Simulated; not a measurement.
# armchair germanene nanoribbon (N = 10, H edges): bands under strain, part 2 of 3

Aim: is the armchair germanene nanoribbon (N = 10, H edges) a metal or a semiconductor?

DFT PBE, plane waves, PAW; relaxation of a wire's period (the session's first sound run).

So far. Step 2 (The relaxed wire): The cell's length comes to 7.005 Å with spin left out.

### 3. Bands of the perfect wire

This step: DFT PBE, plane waves, PAW; bands of a perfect wire.

At the relaxed period the bands are computed along the axis; those that cross an energy going forward count the channels that a perfect wire would open there.

Contents of input.yaml:

```yaml
crystal:
  lattice:
    - [28.01, 0.0, 0.0]
    - [0.0, 7.67, 0.0]
    - [0.0, 0.0, 7.0049079484]
  atoms:
    - { symbol: Ge, position: [0.177922906, 0.547304229, 0.005995081] }
    - { symbol: Ge, position: [0.319675091, 0.542039375, 0.999320321] }
    - { symbol: Ge, position: [0.463942643, 0.543428465, 0.999729639] }
    - { symbol: Ge, position: [0.608023983, 0.545167746, 0.000798439] }
    - { symbol: Ge, position: [0.752230172, 0.544849369, 0.999950869] }
    - { symbol: Ge, position: [0.177922906, 0.452695771, 0.327338252] }
    - { symbol: Ge, position: [0.319675091, 0.457960625, 0.334013012] }
    - { symbol: Ge, position: [0.463942643, 0.456571535, 0.333603694] }
    - { symbol: Ge, position: [0.608023983, 0.454832254, 0.332534894] }
    - { symbol: Ge, position: [0.752230172, 0.455150631, 0.333382465] }
    - { symbol: H, position: [0.8686184, 0.497414031, 0.395619424] }
    - { symbol: H, position: [0.1313816, 0.502585969, 0.437713909] }
    - { symbol: Ge, position: [0.247769828, 0.544849369, 0.499950869] }
    - { symbol: Ge, position: [0.391976017, 0.545167746, 0.500798439] }
    - { symbol: Ge, position: [0.536057357, 0.543428465, 0.499729639] }
    - { symbol: Ge, position: [0.680324909, 0.542039375, 0.499320321] }
    - { symbol: Ge, position: [0.822077094, 0.547304229, 0.505995081] }
    - { symbol: Ge, position: [0.247769828, 0.455150631, 0.833382465] }
    - { symbol: Ge, position: [0.391976017, 0.454832254, 0.832534894] }
    - { symbol: Ge, position: [0.536057357, 0.456571535, 0.833603694] }
    - { symbol: Ge, position: [0.680324909, 0.457960625, 0.834013012] }
    - { symbol: Ge, position: [0.822077094, 0.452695771, 0.827338252] }
    - { symbol: H, position: [0.1313816, 0.497414031, 0.895619424] }
    - { symbol: H, position: [0.8686184, 0.502585969, 0.937713909] }
kpoints:
  mp_grid: { grid: [1, 1, 12] }
  band_path: { path: ["Γ", Z], npoints: 90 }
scf:
  occupations: { method: fermi_dirac, width: 0.05 }
hamiltonian:
  xc: pbe
output:
  dos: { e_range: [-5, 4] }
  write_potential: true
  write_density: true
  volumetric_format: npy
```

Command:

```
dft run input.yaml --threads 4 --pin off --max-ram 16384MiB --backend cpu --events-out ev --progress --plain --runs-dir out
```

Numbers of over 12 decimals in the logs are rounded to 6 here.

Log:

```text
[...]
Crystal: 24 atoms, lattice volume = 1504.911 Å³
Basis set: ecut = 420 eV, 29463 PW (Γ)
Bands: 171, of which v1, the nominal top of the filled ones, is band 142 counted from 1 (141 counted from 0)
Symmetry: 4 space group operations
[...]
k-points: 7 of 12
[...]
SCF iter   1: F=—  HF=-85951.597087 eV  |F-HF|=—  |Δ(HF+E_count)|=         —  Δρ=1.37e-3  dr2=7.79e-2  ethr=1.77e-3  ⟨swp⟩=6.0  Hψ=4325  notcnv=0  defer=20
[...]
SCF iter  10: F=-85951.611288 eV  HF=-85951.611288 eV  |F-HF|=7.33e-8  |Δ(HF+E_count)|=   5.66e-7  Δρ=1.40e-6  dr2=3.79e-8  ethr=3.52e-11  ⟨swp⟩=13.7  Hψ=4204  notcnv=0
SCF 1 converged in 10 iterations: F = -85951.611288 eV  dr2 = 3.79e-8
[...]
NSCF: frozen V_eff on 91 k-points
WARN: The output density's exchange-correlation potential varies sharply where the density is thin. Do not read a vacuum level from v_tot or v_xc, or from such a field of the output density. On a cell that repeats whose density bears no net charge and no dipole along the vacuum's axis use v_es (v_loc + v_h of the components); under efield.dipole_correction with no amplitude use v_es + v_field, which holds any externa [...]
SCF converged after 10 iterations
Free energy (F): -85951.611288 eV
[...]
Internal energy: -85951.608308 eV  (E = F + TS)
E sigma→0 (E₀):  -85951.609798 eV
Entropy (-TS):   -0.002980 eV (-0.124 meV/atom)
Fermi energy:    -0.548946 eV
[...]
--- Band table (eV; the first three rows and the last of 7) ---
  k-point 0: bands = [... 138 lower, -1.2333, -1.1893, -0.8483, -0.7329, -0.3598, -0.2753, 0.0054, 0.1309, ... 25 higher]
  k-point 1: bands = [... 138 lower, -1.3204, -1.2768, -0.9829, -0.8430, -0.2587, -0.1384, 0.1071, 0.2076, ... 25 higher]
  k-point 2: bands = [... 138 lower, -1.4374, -1.3136, -1.2290, -1.0488, -0.0778, 0.1183, 0.1918, 0.3481, ... 25 higher]
  k-point 6: bands = [... 138 lower, -1.9104, -1.9104, -1.6920, -1.6920, 0.2696, 0.2696, 0.5991, 0.5991, ... 25 higher]
```

Wall time 5.2 min (4 threads of Arm Neoverse V1, shared host); peak memory 12 GiB.

The column dr2 measures how far the density is from self-consistency, as an energy; F and HF (Harris–Foulkes) agree once it is small.

Numbers from this step:

* energy at zero smearing: -85951.6098 eV
* band gap: 0.3731 eV

The electronic bands at the labelled points (eV, zero at the Fermi level; v1 is the highest filled band, c1 the lowest empty one):

| point | v4 | v3 | v2 | v1 | c1 | c2 | c3 | c4 |
| --- | --- | --- | --- | --- | --- | --- | --- | --- |
| Γ | -0.68 | -0.64 | -0.30 | -0.18 | 0.19 | 0.27 | 0.55 | 0.68 |
| Z | -1.36 | -1.36 | -1.14 | -1.14 | 0.82 | 0.82 | 1.15 | 1.15 |

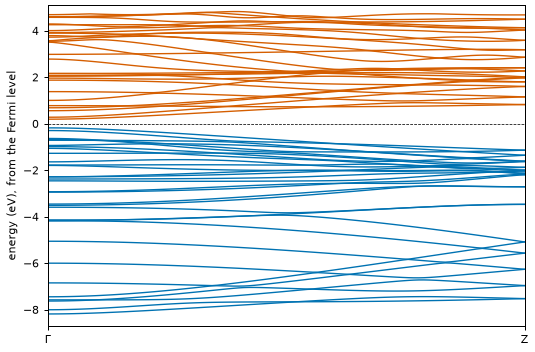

Electronic bands along the path; lines of filled and empty bands in two colours.

The gap is 0.373 eV, with spin left out.

On this path the gap is direct, 0.37 eV, with the valence top at Γ and the conduction bottom at Γ.

### 4. At a strained period, period over the relaxed period 0.96

This step: DFT PBE, plane waves, PAW; relaxation at a fixed period.

The period is set to 0.96 times the relaxed one and the atoms relax within it: strain changes bond lengths and angles, which shifts the bands against each other. Against the first PBE run of this kind, the mesh along the wire has 9 points against 12.

The cell differs from the one that the last finished run ended in (c 7.005 → 6.725 Å).

Edit input.yaml of step 3 so:

```diff
@@ -4,3 +4,3 @@
     - [0.0, 7.67, 0.0]
-    - [0.0, 0.0, 7.0049079484]
+    - [0.0, 0.0, 6.7247116305]
   atoms:
@@ -31,3 +31,3 @@
 kpoints:
-  mp_grid: { grid: [1, 1, 12] }
+  mp_grid: { grid: [1, 1, 9] }
   band_path: { path: ["Γ", Z], npoints: 90 }
@@ -37,6 +37,6 @@
   xc: pbe
+relax:
+  max_steps: 40
+  f_tol: 0.02
 output:
-  dos: { e_range: [-5, 4] }
-  write_potential: true
-  write_density: true
-  volumetric_format: npy
+  stress: true
```

Log:

```text
Warning: output.stress: scf.convergence.dr2_threshold = 1e-7 eV (the SCF's general default) is looser than the 2.4e-9 eV advised for a printed stress (1e-10 eV for each atom of the cell: 24). What an SCF threshold leaves in a stress goes as its square root, and in the free energy as the threshold itself, and one threshold admits the most on a small cell: [figures from the program's tests cut] Every solve of this run  [...]
[...]
Crystal: 24 atoms, lattice volume = 1444.715 Å³
Basis set: ecut = 420 eV, 28199 PW (Γ), exchange–correlation on 384×108×90 points (8 copies of the dense FFT grid, shifted against one another)
Bands: 171, of which v1, the nominal top of the filled ones, is band 142 counted from 1 (141 counted from 0)
Symmetry: 4 space group operations
[...]
k-points: 5 of 9
[...]
SCF iter   1: F=—  HF=-85951.144508 eV  |F-HF|=—  |Δ(HF+E_count)|=         —  Δρ=1.33e-3  dr2=6.87e-2  ethr=1.77e-3  ⟨swp⟩=6.0  Hψ=3088  notcnv=0  defer=17
[...]
SCF iter   7: F=-85951.160467 eV  HF=-85951.160462 eV  |F-HF|=5.04e-6  |Δ(HF+E_count)|=   7.94e-5  Δρ=2.50e-5  dr2=8.69e-6  ethr=3.52e-9  ⟨swp⟩=3.0  Hψ=3274  notcnv=0
SCF 1 converged in 7 iterations: F = -85951.160467 eV  dr2 = 8.69e-6
[...]
relax step   1: F+E_penalty+E_count = -85951.16046728 eV  Δ(F+E_penalty+E_count) = +0.000e0 eV  max|allowed force component| = 5.502e-1 eV/Å  Δτ_max = 0.0000 Å  (7 SCF iters, dr2 threshold 1.00e-5 eV, accepted)
[...]
SCF iter   8: F=-85951.329000 eV  HF=-85951.328998 eV  |F-HF|=1.17e-6  |Δ(HF+E_count)|=   2.31e-6  Δρ=1.61e-5  dr2=2.43e-6  ethr=6.66e-9  ⟨swp⟩=4.0  Hψ=2481  notcnv=0
SCF 2 converged in 8 iterations: F = -85951.329000 eV  dr2 = 2.43e-6
relax step   2: F+E_penalty+E_count = -85951.32899964 eV  Δ(F+E_penalty+E_count) = -1.685e-1 eV  max|allowed force component| = 1.002e-1 eV/Å  Δτ_max = 0.1635 Å  (8 SCF iters, dr2 threshold 1.89e-5 eV, accepted)
SCF iter   1: F=—  HF=-85951.346607 eV  |F-HF|=—  |Δ(HF+E_count)|=         —  Δρ=9.88e-4  dr2=1.03e-2  ethr=4.90e-5  ⟨swp⟩=2.8  Hψ=1311  notcnv=0  defer=80
[...]
SCF iter   8: F=-85951.344499 eV  HF=-85951.344499 eV  |F-HF|=1.86e-9  |Δ(HF+E_count)|=   2.26e-7  Δρ=2.24e-6  dr2=8.81e-8  ethr=2.21e-10  ⟨swp⟩=4.0  Hψ=2496  notcnv=0
SCF 3 converged in 8 iterations: F = -85951.344499 eV  dr2 = 8.81e-8
relax step   3: F+E_penalty+E_count = -85951.34449886 eV  Δ(F+E_penalty+E_count) = -1.550e-2 eV  max|allowed force component| = 3.194e-2 eV/Å  Δτ_max = 0.0418 Å  (8 SCF iters, dr2 threshold 6.28e-7 eV, accepted)
SCF iter   1: F=—  HF=-85951.345489 eV  |F-HF|=—  |Δ(HF+E_count)|=         —  Δρ=2.80e-4  dr2=8.36e-4  ethr=2.29e-6  ⟨swp⟩=2.0  Hψ=1300  notcnv=0  defer=80
[...]
SCF iter   7: F=-85951.345237 eV  HF=-85951.345237 eV  |F-HF|=1.08e-8  |Δ(HF+E_count)|=   7.57e-8  Δρ=2.71e-6  dr2=9.79e-8  ethr=3.52e-11  ⟨swp⟩=3.0  Hψ=2610  notcnv=0
SCF 4 converged in 7 iterations: F = -85951.345237 eV  dr2 = 9.79e-8
relax step   4: F+E_penalty+E_count = -85951.34523705 eV  Δ(F+E_penalty+E_count) = -7.382e-4 eV  max|allowed force component| = 6.339e-3 eV/Å  Δτ_max = 0.0081 Å  (7 SCF iters, accepted)
[...]
the band table was solved once a step of the walk had ended and its energy, with any forces and stress, was formed, with the checks that follow a solve (3747 applications of the Hamiltonian). They found nothing against the state; the energy, forces and stress were not computed again (output.eigenvalues in the input reference)
[...]
SCF converged after 7 iterations
Free energy (F): -85951.345237 eV
[...]
Internal energy: -85951.342989 eV  (E = F + TS)
E sigma→0 (E₀):  -85951.344113 eV
Entropy (-TS):   -0.002248 eV (-0.094 meV/atom)
Fermi energy:    -0.381379 eV
[...]
--- Forces (eV/Å), atoms counted from 1 ---
  atom   1  Ge     0.00244815     0.00409875     0.00208555
  atom   2  Ge    -0.00061219    -0.00219689     0.00119769
  atom   3  Ge     0.00062045    -0.00252214     0.00115240
  atom   4  Ge     0.00106966    -0.00224482     0.00111194
  atom   5  Ge     0.00265707    -0.00633921     0.00469847
  atom   6  Ge     0.00244815    -0.00409875    -0.00208555
  atom   7  Ge    -0.00061219     0.00219689    -0.00119769
  atom   8  Ge     0.00062045     0.00252214    -0.00115240
  atom   9  Ge     0.00106966     0.00224482    -0.00111194
  atom  10  Ge     0.00265707     0.00633921    -0.00469847
  atom  11  H     -0.00056037    -0.00246341    -0.00224788
  atom  12  H      0.00056037     0.00246341     0.00224788
  atom  13  Ge    -0.00265707    -0.00633921     0.00469847
  atom  14  Ge    -0.00106966    -0.00224482     0.00111194
  atom  15  Ge    -0.00062045    -0.00252214     0.00115240
  atom  16  Ge     0.00061219    -0.00219689     0.00119769
  atom  17  Ge    -0.00244815     0.00409875     0.00208555
  atom  18  Ge    -0.00265707     0.00633921    -0.00469847
  atom  19  Ge    -0.00106966     0.00224482    -0.00111194
  atom  20  Ge    -0.00062045     0.00252214    -0.00115240
  atom  21  Ge     0.00061219     0.00219689    -0.00119769
  atom  22  Ge    -0.00244815    -0.00409875    -0.00208555
  atom  23  H      0.00056037    -0.00246341    -0.00224788
  atom  24  H     -0.00056037     0.00246341     0.00224788
  max |Σ_I F_I| component: 1.73e-18 eV/Å
--- Stress (GPa, compression-positive) ---
       -0.001366      -0.000000       0.000000
       -0.000000       0.326912       0.007061
        0.000000       0.007061       1.459384
  P = ⅓ Tr σ = 0.5950 GPa (5.950 kbar)
--- Band table (eV; the first three rows and the last of 5) ---
  k-point 0: bands = [... 138 lower, -1.0263, -0.7189, -0.6294, -0.6271, -0.1454, -0.1243, 0.2046, 0.3596, ... 25 higher]
  k-point 1: bands = [... 138 lower, -1.1773, -0.9874, -0.8693, -0.7743, -0.0222, 0.1104, 0.3806, 0.3920, ... 25 higher]
  k-point 2: bands = [... 138 lower, -1.2909, -1.2561, -1.2246, -1.0552, 0.1946, 0.3297, 0.4732, 0.7446, ... 25 higher]
  k-point 4: bands = [... 138 lower, -1.9163, -1.6521, -1.6306, -1.4887, 0.3383, 0.4262, 0.6488, 0.8252, ... 25 higher]
--- Relaxed structure (4 steps of the walk, 4 accepted, 0 SCFs on fresh bases) ---
  F+E_penalty+E_count = -85951.34523705 eV   max|allowed force component| = 6.339e-3 eV/Å
  atoms:
    - { symbol: Ge, position: [0.172287, 0.546495, 0.000493211] }
    - { symbol: Ge, position: [0.317006, 0.543543, 0.996305] }
    - { symbol: Ge, position: [0.463430, 0.544959, 0.996774] }
    - { symbol: Ge, position: [0.609618, 0.546597, -0.00211909] }
    - { symbol: Ge, position: [0.755929, 0.546496, 0.996381] }
    - { symbol: Ge, position: [0.172287, 0.453505, 0.332840] }
    - { symbol: Ge, position: [0.317006, 0.456457, 0.337028] }
    - { symbol: Ge, position: [0.463430, 0.455041, 0.336559] }
    - { symbol: Ge, position: [0.609618, 0.453403, 0.335452] }
    - { symbol: Ge, position: [0.755929, 0.453504, 0.336952] }
    - { symbol: H, position: [0.872943, 0.496001, 0.377301] }
    - { symbol: H, position: [0.127057, 0.503999, 0.456032] }
    - { symbol: Ge, position: [0.244071, 0.546496, 0.496381] }
    - { symbol: Ge, position: [0.390382, 0.546597, 0.497881] }
    - { symbol: Ge, position: [0.536570, 0.544959, 0.496774] }
    - { symbol: Ge, position: [0.682994, 0.543543, 0.496305] }
    - { symbol: Ge, position: [0.827713, 0.546495, 0.500493] }
    - { symbol: Ge, position: [0.244071, 0.453504, 0.836952] }
    - { symbol: Ge, position: [0.390382, 0.453403, 0.835452] }
    - { symbol: Ge, position: [0.536570, 0.455041, 0.836559] }
    - { symbol: Ge, position: [0.682994, 0.456457, 0.837028] }
    - { symbol: Ge, position: [0.827713, 0.453505, 0.832840] }
    - { symbol: H, position: [0.127057, 0.496001, 0.877301] }
    - { symbol: H, position: [0.872943, 0.503999, 0.956032] }
```

Run time: 5.5 min. Hardware: 4 threads; peak memory 11 GiB; 22 min of CPU time.

The steps of the relaxation:

| step | energy less that of the first step (eV) | largest force component (eV/Å) |
| --- | --- | --- |
| 1 | 0.0000 | 0.5502 |
| 2 | -0.1685 | 0.1002 |
| 3 | -0.1840 | 0.0319 |
| 4 | -0.1848 | 0.0063 |

The run keeps the 4 symmetry operations that it works with, so distortions that break them were not tested.

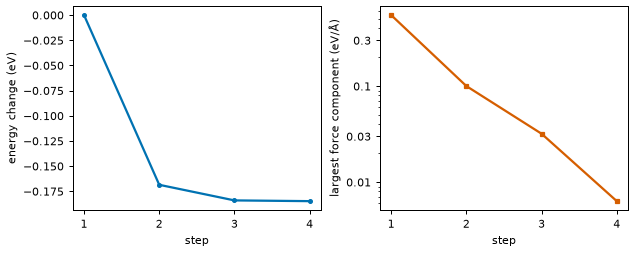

Energy and largest force along the relaxation.

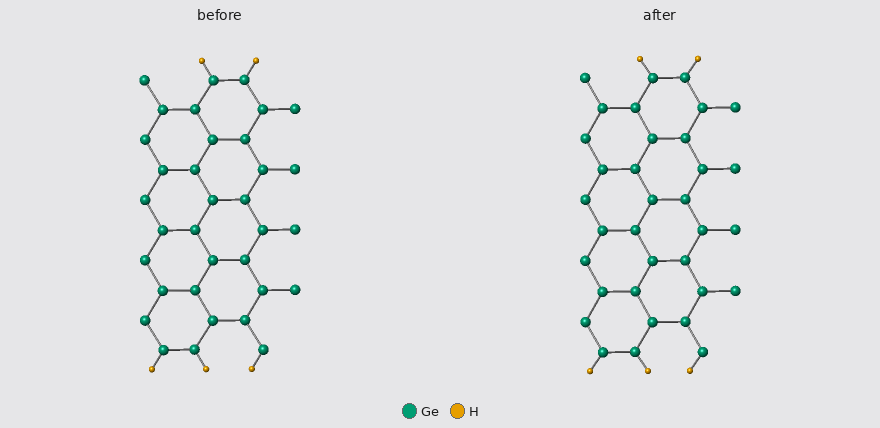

The structure before and after the relaxation, drawn at the same scale.

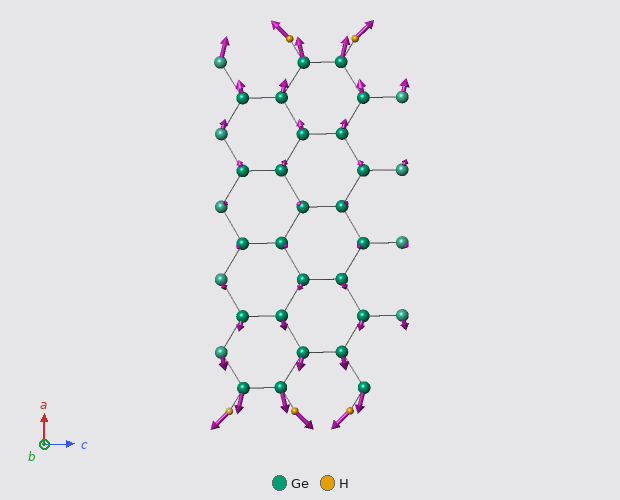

Displacements in the relaxation, exaggerated; the longest in the cell stands for 0.17 Å. Some periodic images of atoms are drawn too.

The atoms that moved most (Å):

| atom | dx | dy | dz | length |
| --- | --- | --- | --- | --- |
| H24 | 0.121 | 0.011 | 0.123 | 0.173 |
| H12 | -0.121 | 0.011 | 0.123 | 0.173 |
| H11 | 0.121 | -0.011 | -0.123 | 0.173 |
| H23 | -0.121 | -0.011 | -0.123 | 0.173 |
| Ge6 | -0.158 | 0.006 | 0.037 | 0.162 |
| Ge22 | 0.158 | 0.006 | 0.037 | 0.162 |
| Ge1 | -0.158 | -0.006 | -0.037 | 0.162 |
| Ge17 | 0.158 | -0.006 | -0.037 | 0.162 |

Final coordinates:

```cif
data_structure
_symmetry_space_group_name_H-M 'P 1'
_symmetry_Int_Tables_number 1
_cell_length_a 28.0100
_cell_length_b 7.6700
_cell_length_c 6.7247
_cell_angle_alpha 90.000
_cell_angle_beta 90.000
_cell_angle_gamma 90.000
_cell_volume 1444.71
loop_
_atom_site_label
_atom_site_type_symbol
_atom_site_fract_x
_atom_site_fract_y
_atom_site_fract_z
_atom_site_occupancy
Ge1 Ge 0.17229 0.54649 0.00049 1
Ge2 Ge 0.31701 0.54354 0.99631 1
Ge3 Ge 0.46343 0.54496 0.99677 1
Ge4 Ge 0.60962 0.54660 0.99788 1
Ge5 Ge 0.75593 0.54650 0.99638 1
Ge6 Ge 0.17229 0.45351 0.33284 1
Ge7 Ge 0.31701 0.45646 0.33703 1
Ge8 Ge 0.46343 0.45504 0.33656 1
Ge9 Ge 0.60962 0.45340 0.33545 1
Ge10 Ge 0.75593 0.45350 0.33695 1
H11 H 0.87294 0.49600 0.37730 1
H12 H 0.12706 0.50400 0.45603 1
Ge13 Ge 0.24407 0.54650 0.49638 1
Ge14 Ge 0.39038 0.54660 0.49788 1
Ge15 Ge 0.53657 0.54496 0.49677 1
Ge16 Ge 0.68299 0.54354 0.49631 1
Ge17 Ge 0.82771 0.54649 0.50049 1
Ge18 Ge 0.24407 0.45350 0.83695 1
Ge19 Ge 0.39038 0.45340 0.83545 1
Ge20 Ge 0.53657 0.45504 0.83656 1
Ge21 Ge 0.68299 0.45646 0.83703 1
Ge22 Ge 0.82771 0.45351 0.83284 1
H23 H 0.12706 0.49600 0.87730 1
H24 H 0.87294 0.50400 0.95603 1
```

Numbers from this step:

- energy at zero smearing: -85951.3441 eV
- band gap: 0.4817 eV

Electronic bands along the path, in eV, zero at the Fermi level; v1 is the highest filled band, c1 the lowest empty one:

| point | v4 | v3 | v2 | v1 | c1 | c2 | c3 | c4 |
| --- | --- | --- | --- | --- | --- | --- | --- | --- |
| Γ | -0.64 | -0.34 | -0.25 | -0.25 | 0.24 | 0.26 | 0.59 | 0.74 |
| Z | -1.41 | -1.41 | -1.19 | -1.19 | 0.76 | 0.76 | 1.12 | 1.12 |

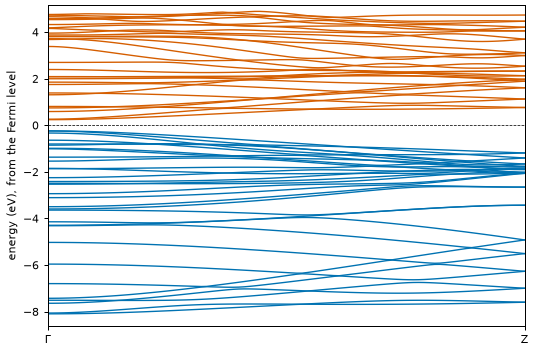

Electronic bands along the path; lines of filled and empty bands in two colours.

The gap is 0.482 eV, against 0.373 eV under PBE at the relaxed period.

### 5. Strain along the wire, period over the relaxed period 0.98

The period is set to 0.98 times the relaxed one and the atoms relax within it: strain changes bond lengths and angles, which shifts the bands against each other. Against the first PBE run of this kind, the mesh along the wire has 9 points against 12.

The cell differs from the one that the last finished run ended in (c 6.725 → 6.865 Å).

Edit input.yaml of step 4 so:

```diff
@@ -4,3 +4,3 @@
     - [0.0, 7.67, 0.0]
-    - [0.0, 0.0, 6.7247116305]
+    - [0.0, 0.0, 6.8648097894]
   atoms:
```

Log:

```text
[...]
Crystal: 24 atoms, lattice volume = 1474.813 Å³
Basis set: ecut = 420 eV, 28823 PW (Γ), exchange–correlation on 384×108×96 points (8 copies of the dense FFT grid, shifted against one another)
Bands: 171, of which v1, the nominal top of the filled ones, is band 142 counted from 1 (141 counted from 0)
Symmetry: 4 space group operations
[...]
- { symbol: H, position: [0.129190, 0.503443, 0.445477] }
[...]
- { symbol: Ge, position: [0.391219, 0.454190, 0.833926] }
    - { symbol: Ge, position: [0.536296, 0.455801, 0.834990] }
    - { symbol: Ge, position: [0.681580, 0.457184, 0.835381] }
    - { symbol: Ge, position: [0.824669, 0.453925, 0.830128] }
    - { symbol: H, position: [0.129190, 0.496557, 0.887857] }
    - { symbol: H, position: [0.870810, 0.503443, 0.945477] }
[key lines of the parts left out:]
SCF converged after 8 iterations
Free energy (F): -85951.548326 eV
Fermi energy:    -0.467510 eV
P = ⅓ Tr σ = 0.3530 GPa (3.530 kbar)
```

Wall time 5.4 min (4 threads); peak memory 12 GiB.

Step by step:

| step | energy less that of the first step (eV) | largest force component (eV/Å) |
| --- | --- | --- |
| 1 | 0.0000 | 0.2392 |
| 2 | -0.0364 | 0.0467 |
| 3 | -0.0397 | 0.0119 |

Forces are held to the 4 operations that the run works with; a distortion that breaks them can't arise in this run.

The atoms that moved most (Å):

| atom | dx | dy | dz | length |
| --- | --- | --- | --- | --- |
| H24 | 0.061 | 0.007 | 0.053 | 0.082 |
| H12 | -0.061 | 0.007 | 0.053 | 0.082 |
| H11 | 0.061 | -0.007 | -0.053 | 0.082 |
| H23 | -0.061 | -0.007 | -0.053 | 0.082 |
| Ge6 | -0.073 | 0.009 | 0.019 | 0.076 |
| Ge22 | 0.073 | 0.009 | 0.019 | 0.076 |
| Ge1 | -0.073 | -0.009 | -0.019 | 0.076 |
| Ge17 | 0.073 | -0.009 | -0.019 | 0.076 |

Final coordinates:

```xyz
24
Lattice="28.0100 0.0000 0.0000 0.0000 7.6700 0.0000 0.0000 0.0000 6.8648" Properties=species:S:1:pos:R:3
Ge    4.9110    4.1884    0.0220
Ge    8.9189    4.1634    6.8508
Ge   12.9884    4.1740    6.8534
Ge   17.0519    4.1864   -0.0041
Ge   21.1167    4.1871    6.8537
Ge    4.9110    3.4816    2.2663
Ge    8.9189    3.5066    2.3023
Ge   12.9884    3.4960    2.2996
Ge   17.0519    3.4836    2.2923
Ge   21.1167    3.4829    2.2994
H    24.3914    3.8086    2.6626
H     3.6186    3.8614    3.0581
Ge    6.8933    4.1871    3.4213
Ge   10.9581    4.1864    3.4283
Ge   15.0216    4.1740    3.4210
Ge   19.0911    4.1634    3.4184
Ge   23.0990    4.1884    3.4544
Ge    6.8933    3.4829    5.7318
Ge   10.9581    3.4836    5.7247
Ge   15.0216    3.4960    5.7321
Ge   19.0911    3.5066    5.7347
Ge   23.0990    3.4816    5.6987
H     3.6186    3.8086    6.0950
H    24.3914    3.8614    6.4905
```

The gap is 0.423 eV, against 0.373 eV under PBE at the relaxed period.

[end of part 2 of 3]

[Logs are printed without paths, hosts, clocks, repeated set-up lines and the standing remarks that a program may print on its own settings, such as how far it seeks lower states.]

[Hosts, paths, dates, database ids (printed as entryN), source tags and the programs' standing remarks are cut or masked in the printed files.]
